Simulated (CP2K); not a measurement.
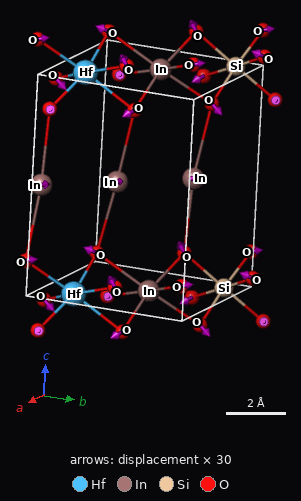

A relaxation of crystalline HfIn4SiO6 (a generated structure, set up in C2). The starting structure is drawn; purple arrows show the displacements (the part carried along by the change of the cell is left out), magnified 30 times.

A ball-and-stick model of the cell of the calculation, seen slightly off an axis.

The run lets cell and atoms move.

Computed with CP2K, Kohn-Sham DFT of a periodic cell, PBE, GTH-PBE with UZH-TZVP basis. (k-point mesh 5 × 5 × 3; occupations fermi-dirac; smearing width 0.05 eV; target pressure 0 GPa; optimiser BFGS; no spin polarisation)

### Atoms of which element are displaced furthest, and by how much?

Oxygen: up to 0.021 Å, against 0.013 Å for indium.

### What did the optimiser do to the structure, and how much energy did it gain?

After 12 geometry steps the energy has fallen by 1.7 meV per atom. Largest force component: 0.29 eV/Å at the start, 0.021 eV/Å at the end. The largest moves relative to the cell, 0.021 Å, are those of O atoms. By element the largest moves are O 0.021 Å, In 0.013 Å, Hf 0.002 Å, Si 0.001 Å. Cell: a = b 5.431 → 5.426 Å (−0.1 %), c 7.636 → 7.584 Å (−0.7 %). Volume −0.8 %. Some distances before and after: In–O 2.725 → 2.700 Å, Hf–O 2.134 → 2.118 Å, In–O 2.228 → 2.237 Å, Hf–In 3.136 → 3.132 Å. The space group stays C2 (No. 5).

Time and hardware: the PBE cell relaxation behind this (12 atoms in its input) took 7.6 min (wall time) on 6 MPI ranks of AMD EPYC 9R45 (Zen 5). The command was `OMP_NUM_THREADS=1 mpirun -n 6 cp2k.psmp -i hfin4sio6_vcrelax.inp -o hfin4sio6_vcrelax.out`. The host was shared with other jobs.
